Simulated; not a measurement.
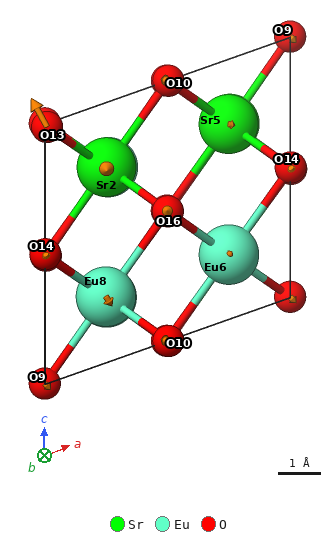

A relaxation of crystalline SrEuO2 (a generated structure, set up in P1). The starting structure is drawn; orange arrows show the displacements, 10 times their true length.

A ball-and-stick model of the cell of the calculation, reduced to other axes, seen along the b axis. Lengths and directions refer to the drawn axes.

Method: DFT PBE+U, scalar-relativistic, plane waves, PAW. Settings: plane-wave cutoff 420 eV; k-point mesh 4 × 4 × 4; occupations gaussian; smearing width 0.05 eV; U Eu 3.0 eV; collinear spin; cell and atoms relaxed; force threshold 0.03 eV/Å; at most 45 steps.

**What happened in the run?**

An O atom moves most relative to the cell: 0.082 Å roughly along [−1 0 2]. By element the largest moves are O 0.082 Å, Sr 0.053 Å, Eu 0.036 Å. The volume changes by +0.5 %, with a 7.298 → 7.308 Å (+0.1 %), b 7.298 → 7.309 Å (+0.1 %), c 7.298 → 7.310 Å (+0.2 %). Near-neighbour distances that change, for instance: Sr–Sr 3.591 → 3.654 Å, Eu–O 2.646 → 2.587 Å, Eu–O 2.524 → 2.583 Å, O–Sr 2.529 → 2.585 Å. Bond angles that change, for instance: Sr–O–Sr 175.9° → 179.7°, Eu–O–Sr 176.2° → 179.9°, O–Sr–O 177.0° → 180.0°. Over 1 accepted move (3 points after the start) the energy falls by 3.6 meV per atom. The largest force component goes from 0.29 to 0.0037 eV/Å. The pressure goes from 0.48 to 0.02 GPa. The line search rejected the trial step at point 1 of the run. The SCF was repeated once at an unchanged geometry on a basis and grid sized afresh for the cell, which shifted the energy by 0.2 meV per atom at most. The run took 4.4 min on 8 threads of Arm Neoverse V2 (shared host), peak memory 2.7 GiB.
